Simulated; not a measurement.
**LiNb₃: geometry relaxation**

System: LiNb₃ (4 atoms in the cell).
Method: DFT PBE, scalar-relativistic, plane waves, PAW, no spin polarisation.

The structure was made by swapping elements on the sites of another compound; it need not be a known phase. It belongs to a series of runs on one base structure; here: Cu3Pd type (P4/mmm, No. 123). Figures and captions count atoms from 1; the log counts them from 0 in places.

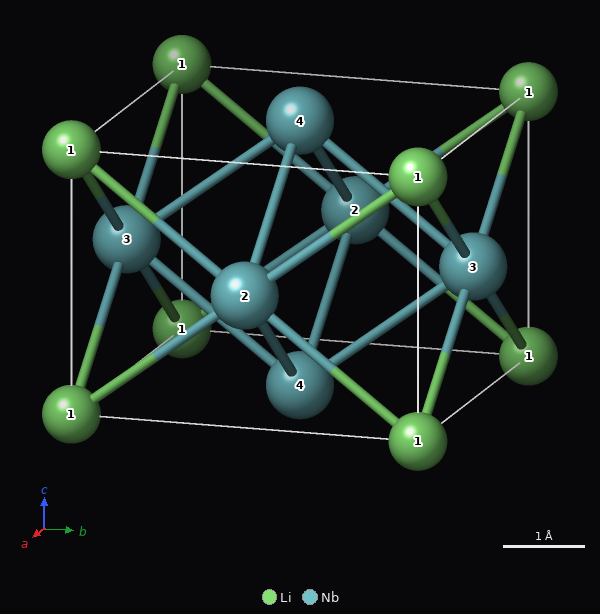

Figure 1. The starting structure (ball-and-stick view of the cell of the calculation, seen slightly off an axis; atoms are numbered from 1 in the order of the input).

The input
```yaml
crystal:
  lattice:
    - [4.5040341979, 0.0, 0.0]
    - [0.0, 4.5040341979, 0.0]
    - [0.0, 0.0, 3.379682935]
  atoms:
    - { symbol: Li, position: [0.0, 0.0, 0.0] }
    - { symbol: Nb, position: [0.0, 0.5, 0.5] }
    - { symbol: Nb, position: [0.5, 0.0, 0.5] }
    - { symbol: Nb, position: [0.5, 0.5, 0.0] }
basis:
  ecutwfc: 420
kpoints:
  mp_grid: { grid: [4, 4, 6] }
hamiltonian:
  xc: pbe
scf:
  occupations: { method: gaussian, width: 0.1 }
  lower_state_search: "off"
output:
  forces: true
  stress: true
  eigenvalues: true
relax:
  adjacent_minimum: "off"
  f_tol: 0.04
  max_steps: 70
  cell: { stress_tol: 0.4 }
```

Hardware: 1 thread of Intel Xeon (Sapphire Rapids), 176 GiB of memory available, shared host.

Launch command:
```bash
dft run input.yaml --threads 1 --pin off --max-ram 2560MiB --backend cpu --events-out ev --progress --plain --runs-dir out
```

Log
```
Engine: dft, x86_64-unknown-linux-gnu
Pseudopotentials: kind: paw
Pseudopotential: Li, paw, valence charge 3, recommended cutoff 420 eV (normal), Li.paw
Pseudopotential: Nb, paw, valence charge 13, recommended cutoff 420 eV (normal), Nb.paw
Functional definition: PBE
  parameter kappa = 0.804
  parameter beta = 0.06672455060314922
  exchange = pbe_x(kappa = kappa, mu = beta*pi^2/3)
  correlation = pbe_c(beta = beta)
Crystal: 4 atoms, lattice volume = 68.561 Å³
Basis set: ecut = 420 eV, 1339 PW (Γ), exchange–correlation on 64×64×48 points (8 copies of the dense FFT grid, shifted against one another)
Bands: 26, of which v1, the nominal top of the filled ones, is band 21 counted from 1 (20 counted from 0)
Symmetry: 16 space group operations
Space group: P4/mmm (ITA 123), of the structure as read, at distance tolerance 4.1e-5 Å
k-points: 24 of 96
Non-local potential: Li, projectors of the file, l = 0: 3, l = 1: 2, l = 2: 1
Non-local potential: Nb, projectors of the file, l = 0: 3, l = 1: 2, l = 2: 2, l = 3: 1
PAW form: soft (Blöchl's): semilocal exchange-correlation on the pseudo side does not see the compensation charge
PAW one-centre angular grid: Li, 110 points (default); XC on 64 Gauss nodes
PAW one-centre angular grid: Nb, 590 points (default); XC on 64 Gauss nodes
Initial density: superposition of atomic densities (neutral atoms: chi_scale 0, normalization atom), corrected by the library's trained network
Initial wavefunctions: pseudopotential atomic-orbital guess
Functional: x = pbe(κ = 0.804, μ = 0.2195149727645171), c = pbe(β = 0.06672455060314922)
SCF iter   1: F=—  HF=-13860.351855 eV  |F-HF|=—  |Δ(HF+E_count)|=         —  Δρ=5.01e-3  dr2=1.82e-2  ethr=1.77e-3  ⟨swp⟩=4.9  Hψ=2520  notcnv=0
preconditioner: auto → Resta (q_TF=auto, 2.514 Å⁻¹)  ε∞=30.6  [insulator: Δε(μ)=0.110 eV  Ē_g=3.295 eV  σ=0.100 eV  W_gap=0.55  n_scr=18 (ndim 8)  ℏωp=17.9 eV  f_vac=0.000  D(μ)=5.26/eV (n_scr^D=64)  ε∞_Penn≈30.6]
SCF iter   2: F=—  HF=-13860.348722 eV  |F-HF|=—  |Δ(HF+E_count)|=   3.13e-3  Δρ=2.65e-3  dr2=5.08e-3  ethr=4.32e-5  ⟨swp⟩=1.0  Hψ=816  notcnv=0
SCF iter   3: F=—  HF=-13860.347779 eV  |F-HF|=—  |Δ(HF+E_count)|=   9.43e-4  Δρ=5.60e-4  dr2=3.16e-4  ethr=1.21e-5  ⟨swp⟩=2.0  Hψ=768  notcnv=0
SCF iter   4: F=—  HF=-13860.347696 eV  |F-HF|=—  |Δ(HF+E_count)|=   8.31e-5  Δρ=1.18e-4  dr2=1.14e-5  ethr=7.53e-7  ⟨swp⟩=2.0  Hψ=743  notcnv=0
SCF iter   5: F=—  HF=-13860.347708 eV  |F-HF|=—  |Δ(HF+E_count)|=   1.28e-5  Δρ=3.25e-5  dr2=6.64e-7  ethr=2.71e-8  ⟨swp⟩=2.0  Hψ=991  notcnv=0
SCF iter   6: F=-13860.347708 eV  HF=-13860.347708 eV  |F-HF|=1.00e-9  |Δ(HF+E_count)|=   7.35e-8  Δρ=6.05e-6  dr2=2.17e-8  ethr=2.38e-10  ⟨swp⟩=5.8  Hψ=2180  notcnv=0
SCF 1 converged in 6 iterations: F = -13860.347708 eV  dr2 = 2.17e-8
  greatest PAW one-centre occupation: 1.000 electrons in one spin orbital (limit 2), on the Li atom at site 0 (counted from 0), in its partial waves of l = 0
relax step   1: F+E_penalty+E_count = -13860.34770839 eV  Δ(F+E_penalty+E_count) = +0.000e0 eV  max|allowed force component| = 2.108e-28 eV/Å  Δτ_max = 0.0000 Å  P = -0.828 GPa  Ω = 68.561 Å³  (6 SCF iters, dr2 threshold 1.00e-7 eV, accepted)
Crystal: 4 atoms, lattice volume = 67.178 Å³
Basis set: ecut = 420 eV, 1323 PW (Γ), exchange–correlation on 64×64×48 points (8 copies of the dense FFT grid, shifted against one another)
Initial density: handed on by an earlier stage of this run
Initial wavefunctions: those handed on with the density
iter 1 solved again at ethr=1.57e-5 eV; its pass at ethr=3.10e-3 eV (dr2=6.59e-3 eV) is discarded
SCF iter   1: F=—  HF=-13860.344049 eV  |F-HF|=—  |Δ(HF+E_count)|=         —  Δρ=2.48e-3  dr2=6.62e-3  ethr=1.57e-5  ⟨swp⟩=1.4  Hψ=3590  notcnv=0
preconditioner: auto → Kerker (q_TF=auto, 2.523 Å⁻¹)  [metal: Δε(μ)=0.014 eV  Ē_g=3.353 eV  σ=0.100 eV  W_gap=0.08  n_scr=18 (ndim 8)  ℏωp=18.1 eV  f_vac=0.000  D(μ)=4.45/eV (n_scr^D=46)]
SCF iter   2: F=—  HF=-13860.343500 eV  |F-HF|=—  |Δ(HF+E_count)|=   5.48e-4  Δρ=1.32e-3  dr2=1.49e-3  ethr=1.57e-5  ⟨swp⟩=1.5  Hψ=635  notcnv=0
SCF iter   3: F=—  HF=-13860.343352 eV  |F-HF|=—  |Δ(HF+E_count)|=   1.48e-4  Δρ=2.63e-4  dr2=5.36e-5  ethr=3.55e-6  ⟨swp⟩=1.9  Hψ=678  notcnv=0
SCF iter   4: F=—  HF=-13860.343361 eV  |F-HF|=—  |Δ(HF+E_count)|=   9.34e-6  Δρ=4.34e-5  dr2=1.58e-6  ethr=1.28e-7  ⟨swp⟩=2.0  Hψ=735  notcnv=0
iter 5 did not close the SCF: its close was put off for the readings that it lacked (scf_convergence_deferred on its scf_iter line)
SCF iter   5: F=-13860.343361 eV  HF=-13860.343361 eV  |F-HF|=2.95e-8  |Δ(HF+E_count)|=   2.52e-7  Δρ=1.08e-5  dr2=9.34e-8  ethr=3.76e-9  ⟨swp⟩=2.2  Hψ=804  notcnv=0
SCF iter   6: F=-13860.343361 eV  HF=-13860.343361 eV  |F-HF|=1.03e-9  |Δ(HF+E_count)|=   1.65e-8  Δρ=2.33e-6  dr2=3.88e-9  ethr=2.22e-10  ⟨swp⟩=2.1  Hψ=2127  notcnv=0
SCF 2 converged in 6 iterations: F = -13860.343361 eV  dr2 = 3.88e-9
relax step   2: F+E_penalty+E_count = -13860.34336118 eV  Δ(F+E_penalty+E_count) = +4.347e-3 eV  max|allowed force component| = 1.933e-29 eV/Å  Δτ_max = 0.0000 Å  P = +1.817 GPa  Ω = 67.178 Å³  energy of the carried Pulay correction = +2.035e-4 eV  (6 SCF iters, dr2 threshold 4.00e-7 eV, rejected (line search))
Crystal: 4 atoms, lattice volume = 68.130 Å³
iter 1 solved again at ethr=5.78e-6 eV; its pass at ethr=3.10e-3 eV (dr2=2.43e-3 eV) is discarded
SCF iter   1: F=—  HF=-13860.352609 eV  |F-HF|=—  |Δ(HF+E_count)|=         —  Δρ=1.47e-3  dr2=2.49e-3  ethr=5.78e-6  ⟨swp⟩=1.8  Hψ=3406  notcnv=0
preconditioner: auto → Kerker (q_TF=auto, 2.517 Å⁻¹)  [metal: Δε(μ)=0.090 eV  Ē_g=3.315 eV  σ=0.100 eV  W_gap=0.46  n_scr=18 (ndim 8)  ℏωp=18.0 eV  f_vac=0.000  D(μ)=4.66/eV (n_scr^D=46)]
SCF iter   2: F=—  HF=-13860.352406 eV  |F-HF|=—  |Δ(HF+E_count)|=   2.03e-4  Δρ=7.72e-4  dr2=5.33e-4  ethr=5.78e-6  ⟨swp⟩=1.5  Hψ=637  notcnv=0
SCF iter   3: F=—  HF=-13860.352354 eV  |F-HF|=—  |Δ(HF+E_count)|=   5.19e-5  Δρ=1.60e-4  dr2=2.16e-5  ethr=1.27e-6  ⟨swp⟩=1.8  Hψ=659  notcnv=0
SCF iter   4: F=—  HF=-13860.352364 eV  |F-HF|=—  |Δ(HF+E_count)|=   9.61e-6  Δρ=2.77e-5  dr2=6.93e-7  ethr=5.13e-8  ⟨swp⟩=1.9  Hψ=680  notcnv=0
SCF iter   5: F=—  HF=-13860.352363 eV  |F-HF|=—  |Δ(HF+E_count)|=   2.32e-7  Δρ=7.70e-6  dr2=4.61e-8  ethr=1.65e-9  ⟨swp⟩=2.2  Hψ=789  notcnv=0
SCF iter   6: F=-13860.352363 eV  HF=-13860.352363 eV  |F-HF|=4.18e-10  |Δ(HF+E_count)|=   8.17e-9  Δρ=1.58e-6  dr2=1.74e-9  ethr=6.10e-12  ⟨swp⟩=3.0  Hψ=2294  notcnv=0
the search or the solves at the SCF's close seem to have found levels that the self-consistency loop had missed (the run counts 2). By its estimate they hold under 1e-12 electrons; where the run keeps them, the occupations were computed again with them
SCF 3 converged in 6 iterations: F = -13860.352363 eV  dr2 = 1.74e-9
relax step   3: F+E_penalty+E_count = -13860.35236335 eV  Δ(F+E_penalty+E_count) = -4.655e-3 eV  max|allowed force component| = 1.943e-28 eV/Å  Δτ_max = 0.0000 Å  P = -0.060 GPa  Ω = 68.130 Å³  energy of the carried Pulay correction = +6.277e-5 eV  (6 SCF iters, accepted)
Initial wavefunctions: pseudopotential atomic-orbital guess (no wavefunctions were taken with the density)
iter 1 solved again at ethr=1.89e-8 eV; its pass at ethr=3.10e-3 eV (dr2=7.93e-6 eV) is discarded
SCF iter   1: F=—  HF=-13860.352292 eV  |F-HF|=—  |Δ(HF+E_count)|=         —  Δρ=2.28e-5  dr2=2.71e-8  ethr=1.89e-8  ⟨swp⟩=3.2  Hψ=4090  notcnv=0
preconditioner: auto → Kerker (q_TF=auto, 2.517 Å⁻¹)  [metal: Δε(μ)=0.091 eV  Ē_g=3.317 eV  σ=0.100 eV  W_gap=0.46  n_scr=18 (ndim 8)  ℏωp=18.0 eV  f_vac=0.000  D(μ)=4.74/eV (n_scr^D=46)]
SCF iter   2: F=—  HF=-13860.352306 eV  |F-HF|=—  |Δ(HF+E_count)|=   1.43e-5  Δρ=1.18e-5  dr2=7.27e-9  ethr=6.46e-11  ⟨swp⟩=2.0  Hψ=1098  notcnv=0
iter 3 did not close the SCF: its close was put off for the readings that it lacked (scf_convergence_deferred on its scf_iter line)
SCF iter   3: F=-13860.352306 eV  HF=-13860.352306 eV  |F-HF|=1.24e-10  |Δ(HF+E_count)|=   1.39e-7  Δρ=6.74e-7  dr2=1.28e-10  ethr=1.73e-11  ⟨swp⟩=2.1  Hψ=1040  notcnv=0
iter 4 did not close the SCF: its close was put off for the readings that it lacked (scf_convergence_deferred on its scf_iter line)
SCF iter   4: F=-13860.352306 eV  HF=-13860.352306 eV  |F-HF|=0.00e0  |Δ(HF+E_count)|=  1.35e-10  Δρ=2.11e-7  dr2=2.72e-11  ethr=1.00e-12  ⟨swp⟩=2.0  Hψ=648  notcnv=0
iter 5 did not close the SCF: its close was put off for the readings that it lacked (scf_convergence_deferred on its scf_iter line)
SCF iter   5: F=-13860.352306 eV  HF=-13860.352306 eV  |F-HF|=0.00e0  |Δ(HF+E_count)|=  3.64e-12  Δρ=5.12e-8  dr2=2.05e-12  ethr=1.00e-12  ⟨swp⟩=1.0  Hψ=624  notcnv=0
iter 6 did not close the SCF: its close was put off for the readings that it lacked (scf_convergence_deferred on its scf_iter line)
SCF iter   6: F=-13860.352306 eV  HF=-13860.352306 eV  |F-HF|=5.46e-12  |Δ(HF+E_count)|=  3.64e-12  Δρ=1.56e-8  dr2=6.67e-14  ethr=1.00e-12  ⟨swp⟩=1.0  Hψ=624  notcnv=0
SCF iter   7: F=-13860.352306 eV  HF=-13860.352306 eV  |F-HF|=3.64e-12  |Δ(HF+E_count)|=  1.82e-12  Δρ=2.87e-9  dr2=2.34e-15  ethr=1.00e-12  ⟨swp⟩=1.0  Hψ=1344  notcnv=0
SCF 4 converged in 7 iterations: F = -13860.352306 eV  dr2 = 2.34e-15
relax step   4: F+E_penalty+E_count = -13860.35230615 eV  Δ(F+E_penalty+E_count) = +5.720e-5 eV  max|allowed force component| = 1.436e-28 eV/Å  Δτ_max = 0.0000 Å  P = -0.060 GPa  Ω = 68.130 Å³  stress off target by 1.74e-1 GPa  SCF on the basis re-selected at this cell (its energy is not comparable with the rows above)  (7 SCF iters)
```

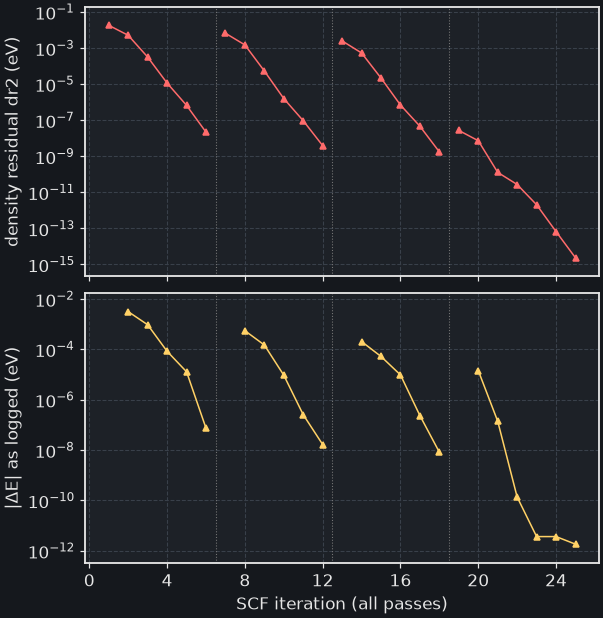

Figure 2. Convergence of the self-consistent field: density residual dr2 and size of the energy change against the SCF iteration. The dotted lines part the SCF passes of the relaxation: geometry steps, rejected trials and re-solves on a re-selected basis. The passes take 6, 6, 6 and 7 iterations.

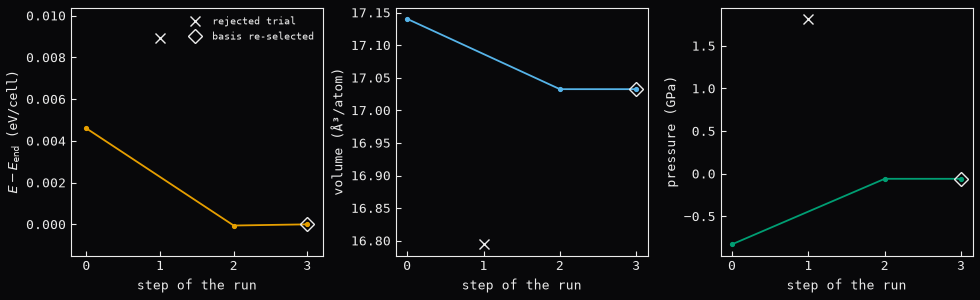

Figure 3. Progress of the relaxation, step by step (the first geometry is step 0 here and step 1 in the log).

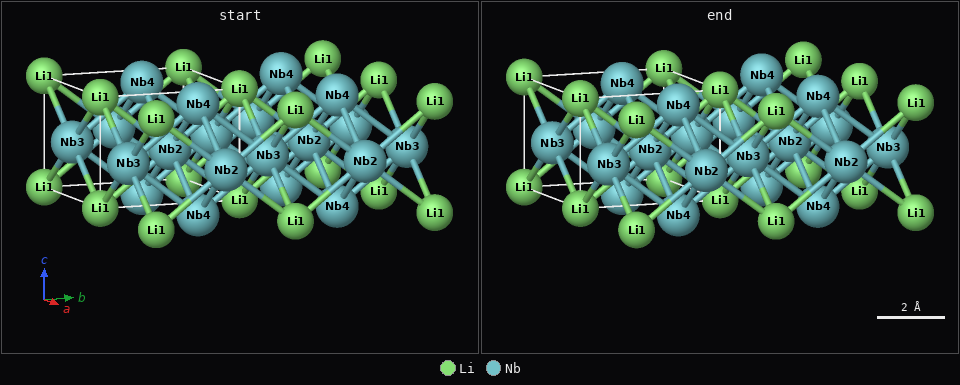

Figure 4. Before (left) and after (right) the relaxation, at one scale (ball-and-stick view of the cell of the calculation, repeated 2 × 2 × 1, seen slightly off an axis). The energy falls by 4.7 meV per cell of the calculation in 2 geometry steps. All forces vanish by symmetry, so only the cell relaxes. Pressure: −0.83 GPa at the start and −0.06 GPa at the end. The line search rejected the trial step at point 1 (counted from 0) and went back. The atoms keep their places relative to the cell (all moves are under 0.005 Å). Cell: a = b 4.504 → 4.515 Å (+0.2 %), c 3.380 → 3.342 Å (−1.1 %). Volume −0.6 %. Distances before and after: Li1–Nb2 2.816 → 2.809 Å, Nb2–Nb4 2.816 → 2.809 Å. The space group stays P4/mmm (No. 123). A last SCF at the same geometry on a re-selected plane-wave basis shifts the energy by +0.1 meV per cell of the calculation. (Atoms are counted from 1 in the order of the input.)

```
basis re-selected at this cell: Δ(F+E_penalty+E_count) = +5.720e-5 eV, ΔP = -0.000 GPa vs the last step (what re-selecting the basis moved, of the pressure what is left beyond the Pulay correction that the steps carried, after the strain that the cell walked since its last selection, with what the two solves' SCF thresholds leave and, on support functions, any second-order correction that the steps lacked; it is no measure of the basis error at this ecutwfc). This SCF's stress stands 1.74e-1 GPa from its target on what of the cell is left free (relax.cell.stress_tol is 4.00e-1 GPa) and its largest allowed force component is 1.44e-28 eV/Å (relax.f_tol is 4.00e-2 eV/Å): within both
SCF converged after 7 iterations
Free energy (F): -13860.352306 eV
Harris-Foulkes:  -13860.352306 eV  (|F-HF|=3.64e-12)
Internal energy: -13860.328628 eV  (E = F + TS)
E sigma→0 (E₀):  -13860.340467 eV
Entropy (-TS):   -0.023678 eV (-5.920 meV/atom)
Fermi energy:    14.533330 eV
--- Per-component energies (eV) ---
  E_band       = -380.373978
  E_kinetic    = 1206.082841
  E_local      = -2612.042303  (includes V_loc(G=0)·N_el)
  E_nonlocal   = 328.518542
  E_hartree    = 842.425500
  E_xc         = -536.565794
  E_vxc        = -651.637884  (∫ρ·V_xc dr)
  E_paw        = -9241.704500  (= ΣΔE_a)
  E_vpaw       = -336.146205  (= ΣTr[D̂ρ^β])
  E_aug_tail   = 0.000031  (compensation charges beyond the density's cutoff)
  E_ewald      = -3847.042944
  E_smearing   = -0.023678  (= −TS)
  E_closure    = -0.000000  (closes the sum)
  Σ components = -13860.352306   (vs F -13860.352306, Δ=0.00e0)
--- Forces (eV/Å), atoms counted from 1 ---
  atom   1  Li     0.00000000    -0.00000000     0.00000000
  atom   2  Nb     0.00000000     0.00000000     0.00000000
  atom   3  Nb     0.00000000     0.00000000     0.00000000
  atom   4  Nb     0.00000000     0.00000000     0.00000000
  max |Σ_I F_I| component: 2.59e-28 eV/Å
--- Stress (GPa, compression-positive) ---
       -0.002242       0.000000       0.000000
        0.000000      -0.002242       0.000000
        0.000000       0.000000      -0.174294
  P = ⅓ Tr σ = -0.0596 GPa (-0.596 kbar)
--- Band table (eV; the first three rows and the last of 24) ---
  k-point 0: bands = ["-40.0352", "-39.9196", "-39.4176", "-29.9580", "-16.5546", "-16.5546", "-16.1810", "-16.0204", "-16.0204", "-15.8664", "-15.2554", "-15.1397", "-15.1397", "8.9725", "10.5676", "11.7418", "11.7426", "12.5982", "13.1079", "13.1079", "16.3624", "16.3624", "16.5138", "16.7265", "16.7265", "18.0488"]
  k-point 1: bands = ["-40.0181", "-39.9156", "-39.4274", "-29.9576", "-16.4812", "-16.4812", "-16.1895", "-16.0091", "-16.0091", "-15.9219", "-15.3680", "-15.2230", "-15.2230", "9.4714", "11.0565", "11.9948", "12.3128", "12.6684", "13.0717", "13.0717", "15.2148", "15.2148", "16.7378", "17.2782", "17.2782", "17.4870"]
  k-point 2: bands = ["-39.9818", "-39.9077", "-39.4491", "-29.9566", "-16.3057", "-16.3057", "-16.1819", "-16.0313", "-15.9661", "-15.9661", "-15.6137", "-15.4389", "-15.4389", "10.6394", "12.1585", "12.6741", "12.8147", "12.9871", "12.9871", "13.7030", "14.4499", "14.4499", "16.2437", "16.2781", "16.2781", "17.2394"]
  k-point 23: bands = ["-39.9324", "-39.9324", "-39.4602", "-29.9558", "-16.7695", "-16.4678", "-16.4678", "-16.2721", "-15.9059", "-15.8064", "-15.2366", "-15.2366", "-15.1150", "11.2753", "11.2951", "11.2951", "11.7575", "12.8769", "14.8875", "14.8875", "15.5140", "16.0965", "16.0968", "16.0968", "17.0429", "18.0173"]
--- Relaxed structure (3 steps of the walk, 2 accepted, 1 SCFs on fresh bases) ---
  F+E_penalty+E_count = -13860.35230615 eV   max|allowed force component| = 1.436e-28 eV/Å   (the final SCF, on the basis selected at the relaxed cell)
  cell:  # Å, volume = 68.1300 Å³
    - [4.514918391162206, 0.0, 0.0]
    - [0.0, 4.514918391162206, 0.0]
    - [0.0, 0.0, 3.342245572442972]
  atoms:
    - { symbol: Li, position: [-2.8896480089721845e-35, 3.340633536384028e-37, 0.0] }
    - { symbol: Nb, position: [-9.370477069557198e-35, 0.49999999999999994, 0.49999999999999994] }
    - { symbol: Nb, position: [0.49999999999999994, 3.340633536384028e-37, 0.49999999999999994] }
    - { symbol: Nb, position: [0.49999999999999994, 0.49999999999999994, 0.0] }
```

Trajectory as extended XYZ (Å, eV, eV/Å), 4 frames, from step=1 to step=4
```
4
Lattice="4.5040 0.0000 0.0000 0.0000 4.5040 0.0000 0.0000 0.0000 3.3797" Properties=species:S:1:pos:R:3:forces:R:3 step=1 energy=-13860.34771 pressure_GPa=-0.83
Li    0.0000    0.0000    0.0000    0.0000   0.0000   0.0000
Nb    0.0000    2.2520    1.6898    0.0000   0.0000   0.0000
Nb    2.2520    0.0000    1.6898    0.0000   0.0000   0.0000
Nb    2.2520    2.2520    0.0000    0.0000   0.0000   0.0000
4
Lattice="4.5196 0.0000 0.0000 0.0000 4.5196 0.0000 0.0000 0.0000 3.2887" Properties=species:S:1:pos:R:3:forces:R:3 step=2 energy=-13860.34336 pressure_GPa=1.82 accepted=F
Li    0.0000    0.0000    0.0000    0.0000   0.0000   0.0000
Nb    0.0000    2.2598    1.6443    0.0000   0.0000   0.0000
Nb    2.2598    0.0000    1.6443    0.0000   0.0000   0.0000
Nb    2.2598    2.2598    0.0000    0.0000   0.0000   0.0000
4
Lattice="4.5149 0.0000 0.0000 0.0000 4.5149 0.0000 0.0000 0.0000 3.3422" Properties=species:S:1:pos:R:3:forces:R:3 step=3 energy=-13860.35236 pressure_GPa=-0.06
Li    0.0000    0.0000    0.0000    0.0000   0.0000   0.0000
Nb    0.0000    2.2575    1.6711    0.0000   0.0000   0.0000
Nb    2.2575    0.0000    1.6711    0.0000   0.0000   0.0000
Nb    2.2575    2.2575    0.0000    0.0000   0.0000   0.0000
4
Lattice="4.5149 0.0000 0.0000 0.0000 4.5149 0.0000 0.0000 0.0000 3.3422" Properties=species:S:1:pos:R:3:forces:R:3 step=4 energy=-13860.35231 pressure_GPa=-0.06
Li    0.0000    0.0000    0.0000    0.0000   0.0000   0.0000
Nb    0.0000    2.2575    1.6711    0.0000   0.0000   0.0000
Nb    2.2575    0.0000    1.6711    0.0000   0.0000   0.0000
Nb    2.2575    2.2575    0.0000    0.0000   0.0000   0.0000
```

Key numbers

```tsv
quantity	value
outcome	converged
space group (tolerance 0.01 Å)	P4/mmm (123)
electrons treated	42
free energy	−13860.3523 eV
Fermi energy	14.533 eV
gap on the k-point mesh	none (metallic)
pressure	−0.06 GPa
final volume	68.13 Å³
largest force (length of the vector) at the end	under 0.001 eV/Å
final cell	a = 4.515 Å, b = 4.515 Å, c = 3.342 Å, α = 90.00°, β = 90.00°, γ = 90.00°
wall time	7.8 s
peak memory	0.39 GiB
```
